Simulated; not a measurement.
# Nb2Si2O: a trial structure relaxed, part 2 of 3

Aim: relax a trial structure of Nb2Si2O and see where it ends.

DFT PBE, scalar-relativistic, plane waves, PAW. The steps go on from the part before.

## Step 3: Coarse relaxation

Input file input.yaml:

```yaml
crystal:
  lattice:
    - [4.65007344, 0.0, 0.0]
    - [-2.32503672, 4.02708173, 0.0]
    - [0.0, 0.0, 4.14002948]
  atoms:
    - { symbol: Nb, position: [0.33333333, 0.66666667, 0.17134453] }
    - { symbol: Nb, position: [0.66666667, 0.33333333, 0.17134453] }
    - { symbol: Si, position: [0.33333333, 0.66666667, 0.75341393] }
    - { symbol: Si, position: [0.66666667, 0.33333333, 0.75341393] }
    - { symbol: O, position: [0.0, 0.0, 0.69677624] }
basis:
  ecutwfc: 420
kpoints:
  mp_grid: { grid: [6, 6, 4] }
hamiltonian:
  xc: pbe
scf:
  occupations: { method: gaussian, width: 0.1 }
  lower_state_search: "off"
output:
  forces: true
  stress: true
  eigenvalues: true
relax:
  adjacent_minimum: "off"
  f_tol: 0.04
  max_steps: 70
  cell: { stress_tol: 0.4 }
```

Command:

```
$ dft run input.yaml --threads 1 --pin off --max-ram 2560MiB --backend cpu --events-out ev --progress --plain --runs-dir out
```

The log of the run:

```text
Warning: RAYON_NUM_THREADS=1 ignored (pool sized by the plan → 1); use --threads N
Engine: dft, x86_64-unknown-linux-gnu
Pseudopotentials: kind: paw
Pseudopotential: Nb, paw, valence charge 13, recommended cutoff 420 eV (normal), Nb.paw
Pseudopotential: Si, paw, valence charge 4, recommended cutoff 420 eV (normal), Si.paw
Pseudopotential: O, paw, valence charge 6, recommended cutoff 420 eV (normal), O.paw
Functional definition: PBE
  parameter kappa = 0.804
  parameter beta = 0.06672455060314922
  exchange = pbe_x(kappa = kappa, mu = beta*pi^2/3)
  correlation = pbe_c(beta = beta)
Crystal: 5 atoms, lattice volume = 77.527 Å³
Basis set: ecut = 420 eV, 1507 PW (Γ), exchange–correlation on 64×64×60 points (8 copies of the dense FFT grid, shifted against one another)
Bands: 25, of which v1, the nominal top of the filled ones, is band 20 counted from 1 (19 counted from 0)
Symmetry: 12 space group operations
Space group: P6mm (ITA 183), of the structure as read, at distance tolerance 4.3e-5 Å
k-points: 21 of 144 (time reversal used)
Non-local potential: Nb, projectors of the file, l = 0: 3, l = 1: 2, l = 2: 2, l = 3: 1
Non-local potential: Si, projectors of the file, l = 0: 2, l = 1: 2, l = 2: 2
Non-local potential: O, projectors of the file, l = 0: 2, l = 1: 2, l = 2: 1
PAW form: soft (Blöchl's): semilocal exchange-correlation on the pseudo side does not see the compensation charge
PAW one-centre angular grid: Nb, 590 points (default); XC on 64 Gauss nodes
PAW one-centre angular grid: Si, 110 points (default); XC on 64 Gauss nodes
PAW one-centre angular grid: O, 110 points (default); XC on 64 Gauss nodes
Initial density: superposition of atomic densities (neutral atoms: chi_scale 0, normalization atom), corrected by the library's trained network
Initial wavefunctions: pseudopotential atomic-orbital guess
Functional: x = pbe(κ = 0.804, μ = 0.2195149727645171), c = pbe(β = 0.06672455060314922)
SCF iter   1: F=—  HF=-10922.534958 eV  |F-HF|=—  |Δ(HF+E_count)|=         —  Δρ=3.88e-2  dr2=1.92e0  ethr=1.77e-3  ⟨swp⟩=6.0  Hψ=2603  notcnv=0
preconditioner: auto → Kerker (q_TF=auto, 2.443 Å⁻¹)  [metal: Δε(μ)=0.014 eV  Ē_g=5.567 eV  σ=0.100 eV  W_gap=0.08  n_scr=20 (ndim 8)  ℏωp=20.7 eV  f_vac=0.000  D(μ)=2.79/eV (n_scr^D=20)]
SCF iter   2: F=—  HF=-10922.373287 eV  |F-HF|=—  |Δ(HF+E_count)|=   1.62e-1  Δρ=1.83e-2  dr2=4.71e-1  ethr=1.77e-3  ⟨swp⟩=1.9  Hψ=726  notcnv=0  defer=1
SCF iter   3: F=—  HF=-10922.321931 eV  |F-HF|=—  |Δ(HF+E_count)|=   5.14e-2  Δρ=2.53e-3  dr2=4.55e-3  ethr=1.18e-3  ⟨swp⟩=2.0  Hψ=612  notcnv=0  defer=4
SCF iter   4: F=—  HF=-10922.321336 eV  |F-HF|=—  |Δ(HF+E_count)|=   5.95e-4  Δρ=7.11e-4  dr2=8.09e-4  ethr=1.14e-5  ⟨swp⟩=2.0  Hψ=809  notcnv=0  defer=8
SCF iter   5: F=—  HF=-10922.321299 eV  |F-HF|=—  |Δ(HF+E_count)|=   3.71e-5  Δρ=2.49e-4  dr2=7.72e-5  ethr=2.02e-6  ⟨swp⟩=2.5  Hψ=727  notcnv=0  defer=8
SCF iter   6: F=—  HF=-10922.321164 eV  |F-HF|=—  |Δ(HF+E_count)|=   1.35e-4  Δρ=7.45e-5  dr2=7.62e-6  ethr=1.93e-7  ⟨swp⟩=2.5  Hψ=745  notcnv=0  defer=12
SCF iter   7: F=—  HF=-10922.321165 eV  |F-HF|=—  |Δ(HF+E_count)|=   1.57e-6  Δρ=2.14e-5  dr2=5.71e-7  ethr=1.90e-8  ⟨swp⟩=2.0  Hψ=610  notcnv=0  defer=12
SCF iter   8: F=-10922.321166 eV  HF=-10922.321166 eV  |F-HF|=2.26e-9  |Δ(HF+E_count)|=   1.49e-7  Δρ=4.99e-6  dr2=3.33e-8  ethr=2.50e-10  ⟨swp⟩=7.8  Hψ=2249  notcnv=0
SCF 1 converged in 8 iterations: F = -10922.321166 eV  dr2 = 3.33e-8
relax step   1: F+E_penalty+E_count = -10922.32116550 eV  Δ(F+E_penalty+E_count) = +0.000e0 eV  max|allowed force component| = 2.569e1 eV/Å  Δτ_max = 0.0000 Å  P = +62.119 GPa  Ω = 77.527 Å³  (8 SCF iters, dr2 threshold 1.00e-7 eV, accepted)
Crystal: 5 atoms, lattice volume = 80.493 Å³
Basis set: ecut = 420 eV, 1617 PW (Γ), exchange–correlation on 64×64×60 points (8 copies of the dense FFT grid, shifted against one another)
Initial density: handed on by an earlier stage of this run
Initial wavefunctions: those handed on with the density
SCF iter   1: F=—  HF=-10933.385449 eV  |F-HF|=—  |Δ(HF+E_count)|=         —  Δρ=4.38e-2  dr2=2.88e0  ethr=3.10e-3  ⟨swp⟩=6.7  Hψ=2574  notcnv=0
preconditioner: auto → Kerker (q_TF=auto, 2.428 Å⁻¹)  [metal: Δε(μ)=0.086 eV  Ē_g=5.890 eV  σ=0.100 eV  W_gap=0.45  n_scr=20 (ndim 8)  ℏωp=20.3 eV  f_vac=0.000  D(μ)=3.03/eV (n_scr^D=20)]
SCF iter   2: F=—  HF=-10932.954038 eV  |F-HF|=—  |Δ(HF+E_count)|=   4.31e-1  Δρ=2.23e-2  dr2=8.47e-1  ethr=3.10e-3  ⟨swp⟩=2.0  Hψ=783  notcnv=0  defer=11
SCF iter   3: F=—  HF=-10932.762122 eV  |F-HF|=—  |Δ(HF+E_count)|=   1.92e-1  Δρ=3.66e-3  dr2=1.54e-2  ethr=2.12e-3  ⟨swp⟩=2.6  Hψ=825  notcnv=0  defer=11
SCF iter   4: F=—  HF=-10932.759420 eV  |F-HF|=—  |Δ(HF+E_count)|=   2.70e-3  Δρ=1.12e-3  dr2=2.54e-3  ethr=3.86e-5  ⟨swp⟩=2.3  Hψ=934  notcnv=0  defer=11
SCF iter   5: F=—  HF=-10932.759047 eV  |F-HF|=—  |Δ(HF+E_count)|=   3.73e-4  Δρ=5.22e-4  dr2=3.16e-4  ethr=6.35e-6  ⟨swp⟩=2.0  Hψ=705  notcnv=0  defer=11
SCF iter   6: F=—  HF=-10932.759033 eV  |F-HF|=—  |Δ(HF+E_count)|=   1.42e-5  Δρ=1.41e-4  dr2=2.69e-5  ethr=7.89e-7  ⟨swp⟩=2.1  Hψ=690  notcnv=0  defer=11
SCF iter   7: F=—  HF=-10932.759042 eV  |F-HF|=—  |Δ(HF+E_count)|=   9.43e-6  Δρ=3.38e-5  dr2=1.35e-6  ethr=6.74e-8  ⟨swp⟩=2.0  Hψ=668  notcnv=0  defer=11
SCF iter   8: F=-10932.759043 eV  HF=-10932.759043 eV  |F-HF|=2.95e-8  |Δ(HF+E_count)|=   7.38e-7  Δρ=1.09e-5  dr2=1.42e-7  ethr=1.25e-9  ⟨swp⟩=7.7  Hψ=2236  notcnv=0
SCF 2 converged in 8 iterations: F = -10932.759043 eV  dr2 = 1.42e-7
relax step   2: F+E_penalty+E_count = -10932.75904314 eV  Δ(F+E_penalty+E_count) = -1.044e1 eV  max|allowed force component| = 4.362e0 eV/Å  Δτ_max = 0.1297 Å  P = +26.839 GPa  Ω = 80.493 Å³  energy of the carried Pulay correction = -3.468e-3 eV  (8 SCF iters, dr2 threshold 5.00e-7 eV, accepted)
Crystal: 5 atoms, lattice volume = 80.955 Å³
Basis set: ecut = 420 eV, 1593 PW (Γ), exchange–correlation on 64×64×60 points (8 copies of the dense FFT grid, shifted against one another)
iter 1 solved again at ethr=3.85e-4 eV; its pass at ethr=3.10e-3 eV (dr2=1.54e-1 eV) is discarded
SCF iter   1: F=—  HF=-10935.087476 eV  |F-HF|=—  |Δ(HF+E_count)|=         —  Δρ=1.15e-2  dr2=1.55e-1  ethr=3.85e-4  ⟨swp⟩=1.0  Hψ=3246  notcnv=0
preconditioner: auto → Kerker (q_TF=auto, 2.426 Å⁻¹)  [metal: Δε(μ)=0.064 eV  Ē_g=5.895 eV  σ=0.100 eV  W_gap=0.33  n_scr=20 (ndim 8)  ℏωp=20.2 eV  f_vac=0.000  D(μ)=4.81/eV (n_scr^D=58)]
SCF iter   2: F=—  HF=-10935.063206 eV  |F-HF|=—  |Δ(HF+E_count)|=   2.43e-2  Δρ=6.09e-3  dr2=4.81e-2  ethr=3.85e-4  ⟨swp⟩=1.0  Hψ=525  notcnv=0
SCF iter   3: F=—  HF=-10935.052375 eV  |F-HF|=—  |Δ(HF+E_count)|=   1.08e-2  Δρ=7.72e-4  dr2=1.01e-3  ethr=1.20e-4  ⟨swp⟩=2.0  Hψ=699  notcnv=0
SCF iter   4: F=—  HF=-10935.052198 eV  |F-HF|=—  |Δ(HF+E_count)|=   1.77e-4  Δρ=2.74e-4  dr2=1.46e-4  ethr=2.53e-6  ⟨swp⟩=2.4  Hψ=810  notcnv=0
SCF iter   5: F=—  HF=-10935.052078 eV  |F-HF|=—  |Δ(HF+E_count)|=   1.19e-4  Δρ=8.69e-5  dr2=1.04e-5  ethr=3.64e-7  ⟨swp⟩=2.2  Hψ=707  notcnv=0
SCF iter   6: F=—  HF=-10935.052083 eV  |F-HF|=—  |Δ(HF+E_count)|=   4.52e-6  Δρ=2.38e-5  dr2=5.55e-7  ethr=2.60e-8  ⟨swp⟩=2.0  Hψ=674  notcnv=0
SCF iter   7: F=-10935.052083 eV  HF=-10935.052083 eV  |F-HF|=1.31e-8  |Δ(HF+E_count)|=   5.86e-7  Δρ=4.93e-6  dr2=2.35e-8  ethr=1.25e-9  ⟨swp⟩=5.8  Hψ=2219  notcnv=0
SCF 3 converged in 7 iterations: F = -10935.052083 eV  dr2 = 2.35e-8
relax step   3: F+E_penalty+E_count = -10935.05208333 eV  Δ(F+E_penalty+E_count) = -2.293e0 eV  max|allowed force component| = 1.744e0 eV/Å  Δτ_max = 0.0220 Å  P = +18.149 GPa  Ω = 80.955 Å³  energy of the carried Pulay correction = -3.995e-3 eV  (7 SCF iters, dr2 threshold 5.00e-7 eV, accepted)
[... from here on, the SCF cycles and remarks between the steps are left out ...]
relax step   4: F+E_penalty+E_count = -10936.28646939 eV  Δ(F+E_penalty+E_count) = -1.234e0 eV  max|allowed force component| = 6.324e-1 eV/Å  Δτ_max = 0.0123 Å  P = +9.726 GPa  Ω = 83.174 Å³  energy of the carried Pulay correction = -6.491e-3 eV  (7 SCF iters, dr2 threshold 5.00e-7 eV, accepted)
relax step   5: F+E_penalty+E_count = -10936.91688646 eV  Δ(F+E_penalty+E_count) = -6.304e-1 eV  max|allowed force component| = 1.374e-1 eV/Å  Δτ_max = 0.0085 Å  P = +3.941 GPa  Ω = 84.444 Å³  energy of the carried Pulay correction = -7.889e-3 eV  (6 SCF iters, dr2 threshold 5.00e-7 eV, accepted)
relax step   6: F+E_penalty+E_count = -10937.05540765 eV  Δ(F+E_penalty+E_count) = -1.385e-1 eV  max|allowed force component| = 5.344e-2 eV/Å  Δτ_max = 0.0269 Å  P = +1.192 GPa  Ω = 85.032 Å³  energy of the carried Pulay correction = -8.529e-3 eV  (6 SCF iters, dr2 threshold 5.00e-7 eV, accepted)
relax step   7: F+E_penalty+E_count = -10937.07270428 eV  Δ(F+E_penalty+E_count) = -1.730e-2 eV  max|allowed force component| = 1.321e-1 eV/Å  Δτ_max = 0.0815 Å  P = -0.219 GPa  Ω = 85.704 Å³  energy of the carried Pulay correction = -9.254e-3 eV  (6 SCF iters, dr2 threshold 5.00e-7 eV, accepted)
relax step   8: F+E_penalty+E_count = -10937.11953933 eV  Δ(F+E_penalty+E_count) = -4.684e-2 eV  max|allowed force component| = 2.155e-1 eV/Å  Δτ_max = 0.1963 Å  P = -1.326 GPa  Ω = 85.996 Å³  energy of the carried Pulay correction = -9.568e-3 eV  (7 SCF iters, dr2 threshold 5.00e-7 eV, accepted)
relax step   9: F+E_penalty+E_count = -10937.22552370 eV  Δ(F+E_penalty+E_count) = -1.060e-1 eV  max|allowed force component| = 5.307e-1 eV/Å  Δτ_max = 0.1952 Å  P = -1.466 GPa  Ω = 86.044 Å³  energy of the carried Pulay correction = -9.619e-3 eV  (7 SCF iters, dr2 threshold 5.00e-7 eV, accepted)
relax step  10: F+E_penalty+E_count = -10937.48000200 eV  Δ(F+E_penalty+E_count) = -2.545e-1 eV  max|allowed force component| = 1.041e0 eV/Å  Δτ_max = 0.1966 Å  P = -1.240 GPa  Ω = 85.974 Å³  energy of the carried Pulay correction = -9.544e-3 eV  (7 SCF iters, dr2 threshold 5.00e-7 eV, accepted)
relax step  11: F+E_penalty+E_count = -10937.86061656 eV  Δ(F+E_penalty+E_count) = -3.806e-1 eV  max|allowed force component| = 1.390e0 eV/Å  Δτ_max = 0.1951 Å  P = -0.922 GPa  Ω = 85.845 Å³  energy of the carried Pulay correction = -9.406e-3 eV  (7 SCF iters, dr2 threshold 5.00e-7 eV, accepted)
relax step  12: F+E_penalty+E_count = -10938.30392525 eV  Δ(F+E_penalty+E_count) = -4.433e-1 eV  max|allowed force component| = 1.490e0 eV/Å  Δτ_max = 0.1952 Å  P = -0.416 GPa  Ω = 85.732 Å³  energy of the carried Pulay correction = -9.284e-3 eV  (7 SCF iters, dr2 threshold 5.00e-7 eV, accepted)
relax step  13: F+E_penalty+E_count = -10938.73831006 eV  Δ(F+E_penalty+E_count) = -4.344e-1 eV  max|allowed force component| = 1.307e0 eV/Å  Δτ_max = 0.2000 Å  P = -1.951 GPa  Ω = 86.986 Å³  energy of the carried Pulay correction = -1.062e-2 eV  (7 SCF iters, dr2 threshold 5.00e-7 eV, accepted)
relax step  14: F+E_penalty+E_count = -10939.05606476 eV  Δ(F+E_penalty+E_count) = -3.178e-1 eV  max|allowed force component| = 5.286e-1 eV/Å  Δτ_max = 0.2000 Å  P = -0.936 GPa  Ω = 86.200 Å³  energy of the carried Pulay correction = -9.786e-3 eV  (7 SCF iters, dr2 threshold 5.00e-7 eV, accepted)
relax step  15: F+E_penalty+E_count = -10939.10262426 eV  Δ(F+E_penalty+E_count) = -4.656e-2 eV  max|allowed force component| = 1.755e-2 eV/Å  Δτ_max = 0.0970 Å  P = +0.376 GPa  Ω = 85.140 Å³  energy of the carried Pulay correction = -8.646e-3 eV  (7 SCF iters, dr2 threshold 5.00e-7 eV, accepted)
relax step  16: F+E_penalty+E_count = -10939.10297538 eV  Δ(F+E_penalty+E_count) = -3.511e-4 eV  max|allowed force component| = 8.432e-3 eV/Å  Δτ_max = 0.0020 Å  P = -0.046 GPa  Ω = 85.452 Å³  energy of the carried Pulay correction = -8.984e-3 eV  (6 SCF iters, dr2 threshold 5.00e-7 eV, accepted)
relax step  17: F+E_penalty+E_count = -10939.29681611 eV  Δ(F+E_penalty+E_count) = -1.938e-1 eV  max|allowed force component| = 8.439e-3 eV/Å  Δτ_max = 0.0000 Å  P = +2.041 GPa  Ω = 85.452 Å³  stress off target by 5.29e0 GPa  SCF on the basis re-selected at this cell (its energy is not comparable with the rows above)  (6 SCF iters)
relax step  18: F+E_penalty+E_count = -10939.31902493 eV  Δ(F+E_penalty+E_count) = -2.221e-2 eV  max|allowed force component| = 1.580e-3 eV/Å  Δτ_max = 0.0003 Å  P = -0.073 GPa  Ω = 86.916 Å³  energy of the carried Pulay correction = -1.807e-3 eV  (6 SCF iters, dr2 threshold 5.00e-7 eV, accepted)
iter 1 solved again at ethr=1.57e-7 eV; its pass at ethr=3.10e-3 eV (dr2=6.30e-5 eV) is discarded
SCF iter   1: F=—  HF=-10939.321013 eV  |F-HF|=—  |Δ(HF+E_count)|=         —  Δρ=1.28e-4  dr2=2.16e-6  ethr=1.57e-7  ⟨swp⟩=3.2  Hψ=3808  notcnv=0
preconditioner: auto → Kerker (q_TF=auto, 2.397 Å⁻¹)  [metal: Δε(μ)=0.030 eV  Ē_g=6.198 eV  σ=0.100 eV  W_gap=0.17  n_scr=22 (ndim 8)  ℏωp=19.5 eV  f_vac=0.008  D(μ)=2.66/eV (n_scr^D=20)]
SCF iter   2: F=—  HF=-10939.321052 eV  |F-HF|=—  |Δ(HF+E_count)|=   3.94e-5  Δρ=6.32e-5  dr2=5.82e-7  ethr=5.40e-9  ⟨swp⟩=2.0  Hψ=751  notcnv=0
SCF iter   3: F=—  HF=-10939.321065 eV  |F-HF|=—  |Δ(HF+E_count)|=   1.30e-5  Δρ=1.09e-5  dr2=1.18e-7  ethr=1.45e-9  ⟨swp⟩=2.0  Hψ=747  notcnv=0
SCF iter   4: F=—  HF=-10939.321065 eV  |F-HF|=—  |Δ(HF+E_count)|=   2.47e-7  Δρ=3.65e-6  dr2=2.86e-8  ethr=2.94e-10  ⟨swp⟩=2.0  Hψ=705  notcnv=0
iter 5 did not close the SCF: its close was put off for the readings that it lacked (scf_convergence_deferred on its scf_iter line)
SCF iter   5: F=-10939.321065 eV  HF=-10939.321065 eV  |F-HF|=1.46e-11  |Δ(HF+E_count)|=   2.97e-8  Δρ=5.93e-7  dr2=4.23e-10  ethr=7.16e-11  ⟨swp⟩=2.0  Hψ=736  notcnv=0
SCF iter   6: F=-10939.321065 eV  HF=-10939.321065 eV  |F-HF|=9.09e-12  |Δ(HF+E_count)|=  9.82e-11  Δρ=2.05e-7  dr2=4.82e-11  ethr=1.06e-12  ⟨swp⟩=2.0  Hψ=1702  notcnv=0
SCF 19 converged in 6 iterations: F = -10939.321065 eV  dr2 = 4.82e-11
relax step  19: F+E_penalty+E_count = -10939.32106526 eV  Δ(F+E_penalty+E_count) = -2.040e-3 eV  max|allowed force component| = 1.588e-3 eV/Å  Δτ_max = 0.0000 Å  P = -0.063 GPa  Ω = 86.916 Å³  stress off target by 8.96e-2 GPa  SCF on the basis re-selected at this cell (its energy is not comparable with the rows above)  (6 SCF iters)
basis re-selected at this cell: Δ(F+E_penalty+E_count) = -2.040e-3 eV, ΔP = +0.010 GPa vs the last step (what re-selecting the basis moved, of the pressure what is left beyond the Pulay correction that the steps carried, after the strain that the cell walked since its last selection, with what the two solves' SCF thresholds leave and, on support functions, any second-order correction that the steps lacked; it is no measure of the basis error at this ecutwfc). This SCF's stress stands 8.96e-2 GPa from its target on what of the cell is left free (relax.cell.stress_tol is 4.00e-1 GPa) and its largest allowed force component is 1.59e-3 eV/Å (relax.f_tol is 4.00e-2 eV/Å): within both
SCF converged after 6 iterations
Free energy (F): -10939.321065 eV
Harris-Foulkes:  -10939.321065 eV  (|F-HF|=9.09e-12)
Internal energy: -10939.307781 eV  (E = F + TS)
E sigma→0 (E₀):  -10939.314423 eV
Entropy (-TS):   -0.013284 eV (-2.657 meV/atom)
Fermi energy:    10.994786 eV
--- Per-component energies (eV) ---
  E_band       = -267.160828
  E_kinetic    = 1043.050618
  E_local      = -3071.444244  (includes V_loc(G=0)·N_el)
  E_nonlocal   = 343.981020
  E_hartree    = 1141.664358
  E_xc         = -533.038671
  E_vxc        = -610.650848  (∫ρ·V_xc dr)
  E_paw        = -7330.062055  (= ΣΔE_a)
  E_vpaw       = -255.428429  (= ΣTr[D̂ρ^β])
  E_aug_tail   = 0.002297  (compensation charges beyond the density's cutoff)
  E_ewald      = -2533.461103
  E_smearing   = -0.013284  (= −TS)
  E_closure    = -0.000000  (closes the sum)
  Σ components = -10939.321065   (vs F -10939.321065, Δ=0.00e0)
--- Forces (eV/Å), atoms counted from 1 ---
  atom   1  Nb    -0.00000000    -0.00000000     0.00158763
  atom   2  Nb    -0.00000000     0.00000000     0.00158763
  atom   3  Si     0.00000000    -0.00000000    -0.00154550
  atom   4  Si     0.00000000     0.00000000    -0.00154550
  atom   5  O     -0.00000000     0.00000000    -0.00008413
  max |Σ_I F_I| component: 1.38e-7 eV/Å
--- Stress (GPa, compression-positive) ---
       -0.089603       0.000000       0.000000
        0.000000      -0.089603       0.000000
        0.000000       0.000000      -0.009845
  P = ⅓ Tr σ = -0.0630 GPa (-0.630 kbar)
--- Band table (eV; the first three rows and the last of 21) ---
  k-point 0: bands = ["-44.0319", "-43.4283", "-20.7508", "-20.7508", "-20.1747", "-19.6699", "-19.1082", "-19.1082", "-7.0903", "0.3166", "5.9901", "5.9901", "6.9364", "7.6929", "8.8100", "8.8100", "9.4932", "9.4932", "9.5995", "10.0892", "11.7710", "11.7710", "12.3936", "12.9828", "12.9828"]
  k-point 1: bands = ["-44.0318", "-43.4283", "-20.7507", "-20.7507", "-20.1770", "-19.6711", "-19.1081", "-19.1081", "-7.0875", "0.5115", "6.0029", "6.0029", "6.4964", "8.0971", "8.0971", "8.1686", "8.5923", "10.1358", "10.6337", "10.6337", "11.7822", "11.7822", "12.0404", "12.0404", "12.1017"]
  k-point 2: bands = ["-44.0318", "-43.4282", "-20.7507", "-20.7507", "-20.1793", "-19.6723", "-19.1081", "-19.1081", "-7.0847", "0.7358", "5.9382", "6.0160", "6.0160", "7.7609", "7.7609", "8.1993", "9.1423", "10.1497", "10.3179", "11.4774", "11.4774", "11.6798", "11.6798", "11.8586", "11.8586"]
  k-point 20: bands = ["-43.7369", "-43.7369", "-20.9972", "-19.9338", "-19.9338", "-19.9289", "-19.9289", "-18.8294", "-6.9273", "3.0340", "3.0340", "5.4909", "6.4030", "6.4030", "7.8986", "7.8986", "8.7928", "8.9741", "10.1099", "10.1099", "11.1748", "11.2360", "11.2360", "14.0719", "14.6159"]
--- Relaxed structure (17 steps of the walk, 17 accepted, 2 SCFs on fresh bases) ---
  F+E_penalty+E_count = -10939.32106526 eV   max|allowed force component| = 1.588e-3 eV/Å   (the final SCF, on the basis selected at the relaxed cell)
  cell:  # Å, volume = 86.9162 Å³
    - [4.360527165089969, 0.0, 2.3797989036270663e-33]
    - [-2.1802635825449843, 3.7763272988600534, -1.28131900987899e-33]
    - [2.1187703254116463e-33, -9.398360671212311e-35, 5.278276787027996]
  atoms:
    - { symbol: Nb, position: [0.3333333333333333, 0.6666666666666666, 0.3092459381460674] }
    - { symbol: Nb, position: [0.6666666666666666, 0.3333333333333333, 0.3092459381460674] }
    - { symbol: Si, position: [0.3333333333333333, 0.6666666666666666, 0.8092735499620398] }
    - { symbol: Si, position: [0.6666666666666666, 0.3333333333333333, 0.8092735499620398] }
    - { symbol: O, position: [-3.4155203431773307e-34, 7.293229595656423e-35, 0.3092541837837863] }
```

Wall time 67 s (1 thread of AMD EPYC 7R43 (Zen 3), shared host); peak memory 0.41 GiB.

Relaxation path:

```csv
step,E - E(step 1) (eV/cell),largest force component (eV/Å),pressure (GPa),volume (Å³)
1,0.0000,25.6936,62.12,77.53
2,-10.4379,4.3623,26.84,80.49
3,-12.7309,1.7436,18.15,80.95
4,-13.9653,0.6324,9.73,83.17
5,-14.5957,0.1374,3.94,84.44
6,-14.7342,0.0534,1.19,85.03
7,-14.7515,0.1321,-0.22,85.70
8,-14.7984,0.2155,-1.33,86.00
9,-14.9044,0.5307,-1.47,86.04
10,-15.1588,1.0413,-1.24,85.97
11,-15.5395,1.3895,-0.92,85.84
12,-15.9828,1.4904,-0.42,85.73
13,-16.4171,1.3066,-1.95,86.99
14,-16.7349,0.5286,-0.94,86.20
15,-16.7815,0.0175,0.38,85.14
16,-16.7818,0.0084,-0.05,85.45
17,-16.9757,0.0084,2.04,85.45
18,-16.9979,0.0016,-0.07,86.92
19,-16.9999,0.0016,-0.06,86.92
```

Step 1 is the start. Steps 17, 19 each repeat the geometry before them on a plane-wave basis chosen anew, so the energy can jump there without any move.

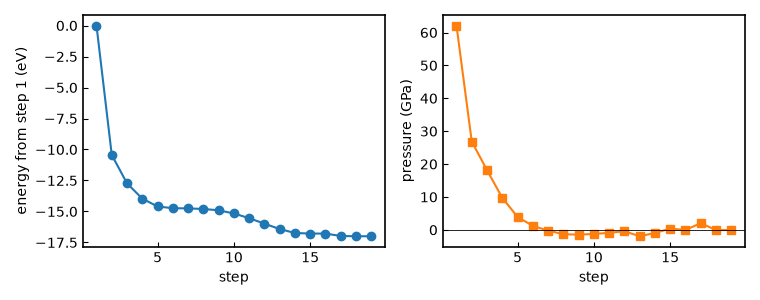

Energy and pressure along the relaxation.

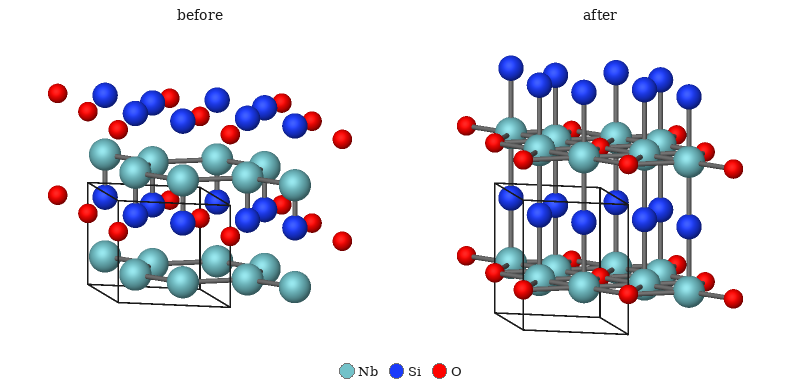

The structure before (left) and after (right) the relaxation, drawn at the same scale.

|  | before | after | change |
| --- | --- | --- | --- |
| a (Å) | 4.650 | 4.361 | -6.2 % |
| b (Å) | 4.650 | 4.361 | -6.2 % |
| c (Å) | 4.140 | 5.278 | +27.5 % |
| volume (Å³/atom) | 15.51 | 17.38 | +12.1 % |
| shortest distance (Å) | 1.730 | 2.518 | +45.5 % |
| space group (0.01 Å) | P6mm | P6/mmm | changed |

(Part 2 of 3 ends here.)
